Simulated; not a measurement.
# Layer-resolved density of states of five layers of HfO₂(111)

The density of states of five layers of HfO₂(111), projected onto the atoms of each layer (PBEsol, 12 × 12 k-points in the plane). Symbols along the top name the layers, the dashed line is the valence edge. The brightest or darkest 1 % of values share one colour.

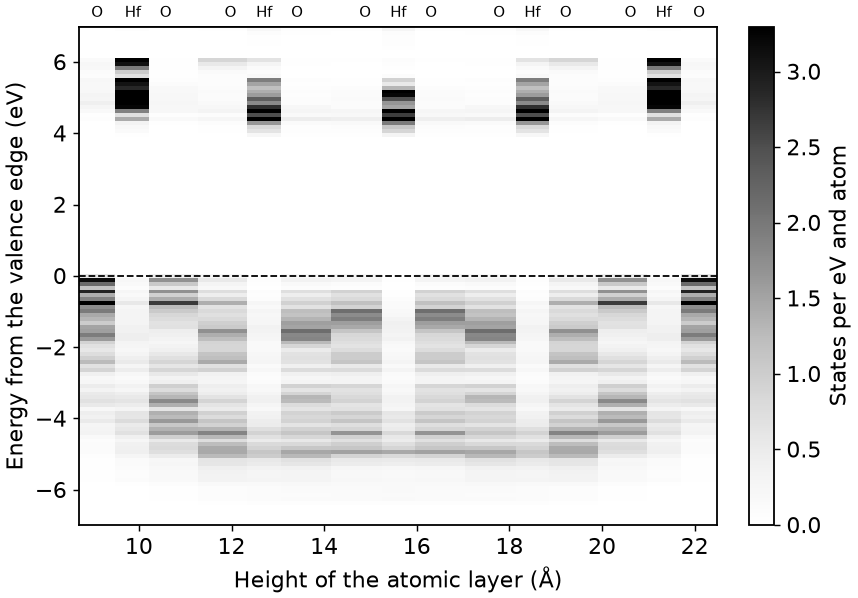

On this mesh of k-points the gap is 3.89 eV, and no layer has states in it. In the top 1 eV of the valence band the O layers at 9.1 and 22.1 Å have the most states per atom (2.07 per eV), in the lowest 1 eV of the conduction band the Hf layers at 12.7 and 18.5 Å (2.12). Spin–orbit coupling is left out.

Values given without a source come from calculations.

The run (relaxation of atoms and DOS, PBEsol, HfO2, 15 atoms, k-mesh 12×12×1, cutoff 420 eV) took 3.1 min on 4 threads of Arm Neoverse V1, shared host.
